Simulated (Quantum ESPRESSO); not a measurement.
# InP: single-point calculation

- system: InP (2 atoms in the cell)
- method: Kohn-Sham DFT of a periodic cell, LDA, PseudoDojo 0.4.1 SR LDA standard, no spin polarisation (Quantum ESPRESSO 7.5)

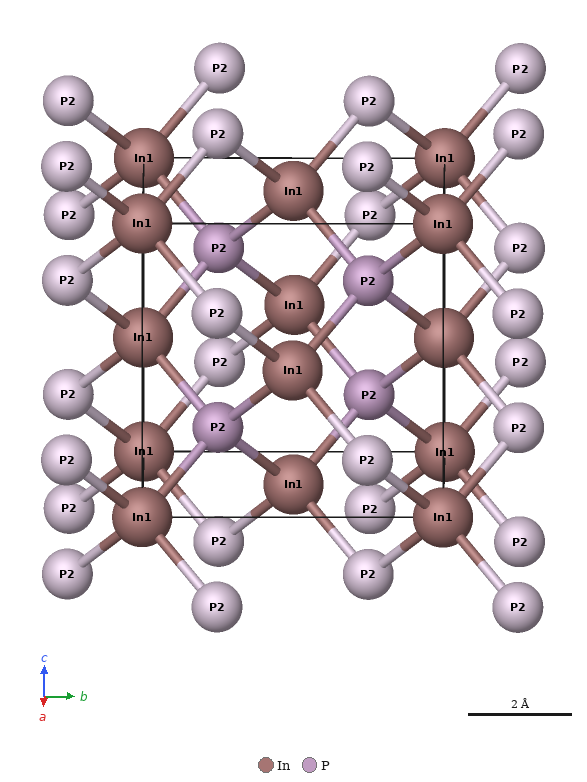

The input geometry (ball-and-stick view of the cell 4 times as large as that of the calculation, set on its symmetry axes, seen at an oblique angle; neighbours outside the cell are drawn fainter; atoms are numbered from 1 in the order of the input).

**Input**
```
&CONTROL
  calculation = 'scf'
  prefix = 'pwscf'
  outdir = './tmp'
  pseudo_dir = './pseudo'
  tprnfor = .true.
  tstress = .true.
  disk_io = 'nowf'
/
&SYSTEM
  ibrav = 0
  nat = 2
  ntyp = 2
  ecutwfc = 70
  nbnd = 15
  occupations = 'smearing'
  smearing = 'gaussian'
  degauss = 0.00073499
/
&ELECTRONS
  conv_thr = 4d-10
  electron_maxstep = 120
  mixing_beta = 0.5
/
ATOMIC_SPECIES
In   114.8180 In.upf
P     30.9738 P.upf
CELL_PARAMETERS angstrom
   0.0000000000    2.9441500000    2.9441500000
   2.9441500000    0.0000000000    2.9441500000
   2.9441500000    2.9441500000    0.0000000000
ATOMIC_POSITIONS crystal
In     0.0000000000    0.0000000000    0.0000000000
P      0.2500000000    0.2500000000    0.2500000000
K_POINTS automatic
8 8 8 0 0 0
```

Run as:
```bash
OMP_NUM_THREADS=1 pw.x -in pw.in > pw.out
```

**Output**
```
This program is part of the open-source Quantum ESPRESSO suite
     for quantum simulation of materials; please cite
         "P. Giannozzi et al., J. Phys.:Condens. Matter 21 395502 (2009);
         "P. Giannozzi et al., J. Phys.:Condens. Matter 29 465901 (2017);
         "P. Giannozzi et al., J. Chem. Phys. 152 154105 (2020);
          URL
     in publications or presentations arising from this work. More details at

     Message from routine setup:
     using ibrav=0 with symmetry is DISCOURAGED, use correct ibrav instead

     G-vector sticks info
     --------------------
     sticks:   dense  smooth     PW     G-vecs:    dense   smooth      PW
     Sum        1189    1189    349                27317    27317    4285

     Using Slab Decomposition

     bravais-lattice index     =            0
     lattice parameter (alat)  =       7.8682  a.u.
     unit-cell volume          =     344.4343 (a.u.)^3
     number of atoms/cell      =            2
     number of atomic types    =            2
     number of electrons       =        18.00
     number of Kohn-Sham states=           15
     kinetic-energy cutoff     =      70.0000  Ry
     charge density cutoff     =     280.0000  Ry
     scf convergence threshold =      4.0E-10
     mixing beta               =       0.5000
     number of iterations used =            8  plain     mixing
     Exchange-correlation= SLA  PW   NOGX NOGC
                           (   1   4   0   0   0   0   0)

     celldm(1)=   7.868171  celldm(2)=   0.000000  celldm(3)=   0.000000
     celldm(4)=   0.000000  celldm(5)=   0.000000  celldm(6)=   0.000000

     crystal axes: (cart. coord. in units of alat)
               a(1) = (   0.000000   0.707107   0.707107 )
               a(2) = (   0.707107   0.000000   0.707107 )
               a(3) = (   0.707107   0.707107   0.000000 )

     reciprocal axes: (cart. coord. in units 2 pi/alat)
               b(1) = ( -0.707107  0.707107  0.707107 )
               b(2) = (  0.707107 -0.707107  0.707107 )
               b(3) = (  0.707107  0.707107 -0.707107 )

     PseudoPot. # 1 for In read from file:
     In.upf
     Pseudo is Norm-conserving + core correction, Zval = 13.0
     Generated using ONCVPSP code by D. R. Hamann
     Using radial grid of 1894 points,  6 beta functions with:
                l(1) =   0
                l(2) =   0
                l(3) =   1
                l(4) =   1
                l(5) =   2
                l(6) =   2

     PseudoPot. # 2 for P  read from file:
     P.upf
     Pseudo is Norm-conserving + core correction, Zval =  5.0
     Generated using ONCVPSP code by D. R. Hamann
     Using radial grid of 1298 points,  6 beta functions with:
                l(1) =   0
                l(2) =   0
                l(3) =   1
                l(4) =   1
                l(5) =   2
                l(6) =   2

     atomic species   valence    mass     pseudopotential
     In               13.00   114.81800     In( 1.00)
     P                 5.00    30.97380     P ( 1.00)

     24 Sym. Ops. (no inversion) found

   Cartesian axes

     site n.     atom                  positions (alat units)
         1        In     tau(   1) = (   0.0000000   0.0000000   0.0000000  )
         2        P      tau(   2) = (   0.3535534   0.3535534   0.3535534  )

     number of k points=    29  Gaussian smearing, width (Ry)=  0.0007
                       cart. coord. in units 2pi/alat
        k(    1) = (   0.0000000   0.0000000   0.0000000), wk =   0.0039062
        k(    2) = (   0.0883883   0.0883883  -0.0883883), wk =   0.0312500
        k(    3) = (   0.1767767   0.1767767  -0.1767767), wk =   0.0312500
        k(    4) = (   0.2651650   0.2651650  -0.2651650), wk =   0.0312500
        k(    5) = (  -0.3535534  -0.3535534   0.3535534), wk =   0.0156250
        k(    6) = (   0.1767767   0.0000000   0.0000000), wk =   0.0234375
        k(    7) = (   0.2651650   0.0883883  -0.0883883), wk =   0.0937500
        k(    8) = (   0.3535534   0.1767767  -0.1767767), wk =   0.0937500
        k(    9) = (  -0.2651650  -0.4419417   0.4419417), wk =   0.0937500
        k(   10) = (  -0.1767767  -0.3535534   0.3535534), wk =   0.0937500
        k(   11) = (  -0.0883883  -0.2651650   0.2651650), wk =   0.0937500
        k(   12) = (   0.0000000  -0.1767767   0.1767767), wk =   0.0468750
        k(   13) = (   0.3535534   0.0000000   0.0000000), wk =   0.0234375
        k(   14) = (   0.4419417   0.0883883  -0.0883883), wk =   0.0937500
        k(   15) = (  -0.1767767  -0.5303301   0.5303301), wk =   0.0937500
        k(   16) = (  -0.0883883  -0.4419417   0.4419417), wk =   0.0937500
        k(   17) = (   0.0000000  -0.3535534   0.3535534), wk =   0.0468750
        k(   18) = (   0.5303301  -0.0000000   0.0000000), wk =   0.0234375
        k(   19) = (  -0.0883883  -0.6187184   0.6187184), wk =   0.0937500
        k(   20) = (   0.0000000  -0.5303301   0.5303301), wk =   0.0468750
        k(   21) = (  -0.7071068   0.0000000   0.0000000), wk =   0.0117188
        k(   22) = (   0.3535534   0.1767767   0.0000000), wk =   0.0937500
        k(   23) = (  -0.2651650  -0.4419417   0.6187184), wk =   0.1875000
        k(   24) = (  -0.1767767  -0.3535534   0.5303301), wk =   0.0937500
        k(   25) = (  -0.1767767  -0.5303301   0.7071068), wk =   0.0937500
        k(   26) = (  -0.0883883  -0.4419417   0.6187184), wk =   0.1875000
        k(   27) = (   0.0000000  -0.3535534   0.5303301), wk =   0.0937500
        k(   28) = (  -0.7071068   0.1767767  -0.0000000), wk =   0.0468750
        k(   29) = (  -0.7071068   0.3535534   0.0000000), wk =   0.0234375

     Dense  grid:    27317 G-vectors     FFT dimensions: (  45,  45,  45)

     Initial potential from superposition of free atoms

     starting charge      17.9970, renormalised to      18.0000
     Starting wfcs are   13 randomized atomic wfcs +    2 random wfcs

     Self-consistent Calculation

     iteration #  1     ecut=    70.00 Ry     beta= 0.50
     Davidson diagonalization with overlap
     ethr =  1.00E-02,  avg # of iterations =  4.5

     Threshold (ethr) on eigenvalues was too large:
     Diagonalizing with lowered threshold

     Davidson diagonalization with overlap
     ethr =  5.37E-04,  avg # of iterations =  2.0

     total energy              =    -146.41703204 Ry
     estimated scf accuracy    <       0.09452017 Ry

     iteration #  2     ecut=    70.00 Ry     beta= 0.50
     Davidson diagonalization with overlap
     ethr =  5.25E-04,  avg # of iterations =  2.2

     total energy              =    -146.43731377 Ry
     estimated scf accuracy    <       0.00698826 Ry

     iteration #  3     ecut=    70.00 Ry     beta= 0.50
     Davidson diagonalization with overlap
     ethr =  3.88E-05,  avg # of iterations =  6.1

     total energy              =    -146.43771780 Ry
     estimated scf accuracy    <       0.00115397 Ry

     iteration #  4     ecut=    70.00 Ry     beta= 0.50
     Davidson diagonalization with overlap
     ethr =  6.41E-06,  avg # of iterations =  2.5

     total energy              =    -146.43776528 Ry
     estimated scf accuracy    <       0.00001797 Ry

     iteration #  5     ecut=    70.00 Ry     beta= 0.50
     Davidson diagonalization with overlap
     ethr =  9.98E-08,  avg # of iterations =  3.7

     total energy              =    -146.43777349 Ry
     estimated scf accuracy    <       0.00000044 Ry

     iteration #  6     ecut=    70.00 Ry     beta= 0.50
     Davidson diagonalization with overlap
     ethr =  2.47E-09,  avg # of iterations =  3.7

     total energy              =    -146.43777368 Ry
     estimated scf accuracy    <       0.00000008 Ry

     iteration #  7     ecut=    70.00 Ry     beta= 0.50
     Davidson diagonalization with overlap
     ethr =  4.51E-10,  avg # of iterations =  2.4

     total energy              =    -146.43777370 Ry
     estimated scf accuracy    <          9.0E-09 Ry

     iteration #  8     ecut=    70.00 Ry     beta= 0.50
     Davidson diagonalization with overlap
     ethr =  4.98E-11,  avg # of iterations =  1.6

     total energy              =    -146.43777370 Ry
     estimated scf accuracy    <          2.2E-09 Ry

     iteration #  9     ecut=    70.00 Ry     beta= 0.50
     Davidson diagonalization with overlap
     ethr =  1.22E-11,  avg # of iterations =  2.0

     total energy              =    -146.43777370 Ry
     estimated scf accuracy    <          5.0E-10 Ry

     iteration # 10     ecut=    70.00 Ry     beta= 0.50
     Davidson diagonalization with overlap
     ethr =  2.78E-12,  avg # of iterations =  2.0

     End of self-consistent calculation

          k = 0.0000 0.0000 0.0000 (  3479 PWs)   bands (ev):

    -7.4766  -7.4766  -7.4766  -7.3302  -7.3302  -4.7571   6.7054   6.7054
     6.7054   7.1150  10.6700  10.6700  10.6700  14.9136  16.1008

          k = 0.0884 0.0884-0.0884 (  3416 PWs)   bands (ev):

    -7.4943  -7.4695  -7.4695  -7.3301  -7.3301  -4.5816   5.0849   6.5187
     6.5187   8.1400  10.8028  10.9464  10.9464  15.4465  15.4467

          k = 0.1768 0.1768-0.1768 (  3398 PWs)   bands (ev):

    -7.5350  -7.4542  -7.4542  -7.3277  -7.3277  -4.0905   3.2046   6.1483
     6.1483   8.2783  11.3721  11.3721  11.8409  15.2169  15.2170

          k = 0.2652 0.2652-0.2652 (  3416 PWs)   bands (ev):

    -7.5733  -7.4428  -7.4428  -7.3213  -7.3213  -3.4315   1.6323   5.8476
     5.8476   8.0732  11.4496  11.4496  13.1605  15.3816  16.1336

          k =-0.3536-0.3536 0.3536 (  3426 PWs)   bands (ev):

    -7.5886  -7.4393  -7.4393  -7.3173  -7.3173  -3.0548   0.9394   5.7367
     5.7367   7.9818  11.4071  11.4071  13.5990  15.8906  17.2725

          k = 0.1768 0.0000 0.0000 (  3419 PWs)   bands (ev):

    -7.5075  -7.4625  -7.4625  -7.3361  -7.3253  -4.5237   5.0614   6.1886
     6.1886   8.6915  10.0137  11.3973  11.3973  14.4143  16.2488

          k = 0.2652 0.0884-0.0884 (  3417 PWs)   bands (ev):

    -7.5406  -7.4494  -7.4464  -7.3402  -7.3204  -4.1374   3.6601   5.7703
     5.7745   9.1249  10.1217  11.9310  11.9968  14.1227  16.1196

          k = 0.3536 0.1768-0.1768 (  3428 PWs)   bands (ev):

    -7.5738  -7.4396  -7.4333  -7.3369  -7.3155  -3.5195   2.0971   5.2718
     5.5036   8.9690  10.8542  12.1371  12.3577  15.1615  16.5021

          k =-0.2652-0.4419 0.4419 (  3399 PWs)   bands (ev):

    -7.5920  -7.4356  -7.4290  -7.3275  -7.3155  -2.9887   1.0930   4.8965
     5.4827   8.8443  11.0056  11.9348  13.5093  15.7682  17.1252

          k =-0.1768-0.3536 0.3536 (  3401 PWs)   bands (ev):

    -7.5859  -7.4363  -7.4327  -7.3239  -7.3212  -3.1214   1.3264   4.7757
     5.7086   8.8770  11.1784  11.7457  13.3365  15.7807  16.1117

          k =-0.0884-0.2652 0.2652 (  3411 PWs)   bands (ev):

    -7.5578  -7.4449  -7.4421  -7.3330  -7.3219  -3.7414   2.5876   4.9811
     6.1008   9.0124  11.3365  11.5194  12.0654  14.6195  16.1790

          k = 0.0000-0.1768 0.1768 (  3435 PWs)   bands (ev):

    -7.5209  -7.4613  -7.4547  -7.3343  -7.3255  -4.3004   4.0817   5.6219
     6.4685   8.8249  10.7114  11.0893  11.7430  14.5948  15.5029

          k = 0.3536 0.0000 0.0000 (  3399 PWs)   bands (ev):

    -7.5733  -7.4276  -7.4276  -7.3527  -7.3134  -3.8706   3.2857   5.2991
     5.2991   9.0448   9.6567  12.9364  12.9364  13.4748  16.6660

          k = 0.4419 0.0884-0.0884 (  3414 PWs)   bands (ev):

    -7.6009  -7.4153  -7.4113  -7.3572  -7.3082  -3.3511   2.2446   4.6873
     4.9973   9.0599   9.8970  12.7136  13.4401  14.9926  17.1175

          k =-0.1768-0.5303 0.5303 (  3401 PWs)   bands (ev):

    -7.6110  -7.4174  -7.4052  -7.3497  -7.3099  -2.7970   1.3264   3.9826
     4.9723   9.1076  10.9436  12.7080  13.2480  15.8989  17.4029

          k =-0.0884-0.4419 0.4419 (  3402 PWs)   bands (ev):

    -7.6031  -7.4251  -7.4099  -7.3366  -7.3208  -2.7034   1.2009   3.6168
     5.2299   9.2946  11.4696  12.8266  13.3273  15.1048  15.8373

          k = 0.0000-0.3536 0.3536 (  3418 PWs)   bands (ev):

    -7.5832  -7.4329  -7.4253  -7.3315  -7.3255  -3.1835   1.8791   3.8750
     5.6812   9.5307  11.6235  12.0975  12.2254  14.7183  16.8326

          k = 0.5303-0.0000 0.0000 (  3391 PWs)   bands (ev):

    -7.6306  -7.3916  -7.3916  -7.3715  -7.3014  -2.9666   1.6919   4.6347
     4.6347   8.4762   9.1896  14.6337  14.7279  14.7279  17.2140

          k =-0.0884-0.6187 0.6187 (  3393 PWs)   bands (ev):

    -7.6393  -7.3910  -7.3840  -7.3695  -7.3013  -2.5392   1.1214   4.0476
     4.5523   8.6594   9.5065  14.3264  14.8986  16.0094  17.5462

          k = 0.0000-0.5303 0.5303 (  3414 PWs)   bands (ev):

    -7.6254  -7.4066  -7.3903  -7.3562  -7.3107  -2.4142   1.0311   3.4061
     4.7748   8.9200  10.9550  14.0495  14.0818  14.6820  16.4963

          k =-0.7071 0.0000 0.0000 (  3378 PWs)   bands (ev):

    -7.6526  -7.3797  -7.3763  -7.3763  -7.2965  -2.4013   0.8890   4.3962
     4.3962   8.3332   8.8241  15.6280  16.0268  16.0268  17.5107

          k = 0.3536 0.1768 0.0000 (  3426 PWs)   bands (ev):

    -7.5711  -7.4358  -7.4296  -7.3450  -7.3157  -3.6816   2.7444   4.7202
     5.6355   9.7218  10.0824  11.8229  12.7329  14.4029  16.7887

          k =-0.2652-0.4419 0.6187 (  3406 PWs)   bands (ev):

    -7.5935  -7.4308  -7.4156  -7.3413  -7.3154  -3.0770   1.6575   4.1485
     5.2564   9.7340  10.7776  11.8510  13.2499  15.1919  17.3245

          k =-0.1768-0.3536 0.5303 (  3390 PWs)   bands (ev):

    -7.6017  -7.4303  -7.4108  -7.3356  -7.3178  -2.7393   1.1117   3.9988
     5.0760   9.6969  10.7677  12.4499  13.7459  14.9606  17.2646

          k =-0.1768-0.5303 0.7071 (  3395 PWs)   bands (ev):

    -7.6190  -7.4095  -7.3952  -7.3596  -7.3068  -2.8517   1.5541   4.1288
     4.6090   9.4542   9.8737  12.5925  14.7394  15.2040  17.9719

          k =-0.0884-0.4419 0.6187 (  3391 PWs)   bands (ev):

    -7.6190  -7.4166  -7.3901  -7.3519  -7.3129  -2.4748   1.1132   3.5907
     4.4535   9.7420  10.9674  12.3883  14.0293  15.3286  17.6621

          k = 0.0000-0.3536 0.5303 (  3405 PWs)   bands (ev):

    -7.6083  -7.4253  -7.3971  -7.3435  -7.3190  -2.6013   1.2535   3.4682
     4.7585  10.0247  11.3645  11.8546  14.1435  14.6801  16.4837

          k =-0.7071 0.1768-0.0000 (  3382 PWs)   bands (ev):

    -7.6376  -7.3965  -7.3833  -7.3639  -7.3043  -2.3633   0.9573   4.0587
     4.0670   9.2638   9.6606  14.1807  14.2457  16.4326  17.7764

          k =-0.7071 0.3536 0.0000 (  3400 PWs)   bands (ev):

    -7.6197  -7.4196  -7.3842  -7.3503  -7.3158  -2.3243   1.0338   3.7597
     3.7956  10.8923  10.9229  12.0827  12.7584  16.5748  17.8548

     the Fermi energy is     6.7737 ev

!    total energy              =    -146.43777370 Ry
     estimated scf accuracy    <          2.1E-11 Ry
     smearing contrib. (-TS)   =      -0.00000000 Ry
     internal energy E=F+TS    =    -146.43777370 Ry

     The total energy is F=E-TS. E is the sum of the following terms:
     one-electron contribution =     -50.51541686 Ry
     hartree contribution      =      36.92704149 Ry
     xc contribution           =     -43.54496598 Ry
     ewald contribution        =     -89.30443235 Ry

     convergence has been achieved in  10 iterations

     Forces acting on atoms (cartesian axes, Ry/au):

     atom    1 type  1   force =    -0.00000000   -0.00000000    0.00000000
     atom    2 type  2   force =     0.00000000    0.00000000    0.00000000

     Total force =     0.000000     Total SCF correction =     0.000000

     Computing stress (Cartesian axis) and pressure

          total   stress  (Ry/bohr**3)                   (kbar)     P=      -22.29
  -0.00015155  -0.00000000   0.00000000          -22.29       -0.00        0.00
  -0.00000000  -0.00015155   0.00000000           -0.00      -22.29        0.00
   0.00000000   0.00000000  -0.00015155            0.00        0.00      -22.29

=------------------------------------------------------------------------------=
   JOB DONE.
=------------------------------------------------------------------------------=
```

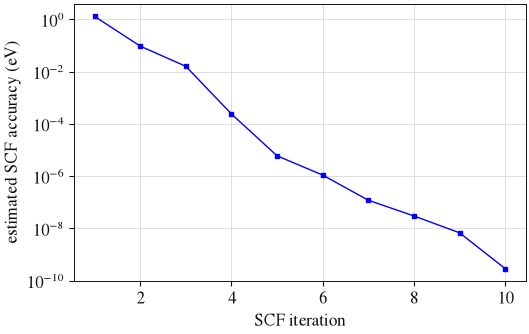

Convergence of the self-consistent field: estimated SCF accuracy against the iteration. The field takes 10 iterations in all.

**Key numbers**

```csv
quantity,value
outcome,converged
space group (tolerance 0.01 Å),F-43m (216)
electrons treated,18
free energy,−1992.3874 eV
Fermi energy,6.774 eV
gap on the k-point mesh,0.41 eV
pressure,−2.23 GPa
largest force (length of the vector),under 0.001 eV/Å
hardware,"1 thread of Intel Xeon @ 2.90GHz (Ice Lake), 176 GiB of memory available, shared host"
wall time,37 s
peak memory,0.07 GiB
```
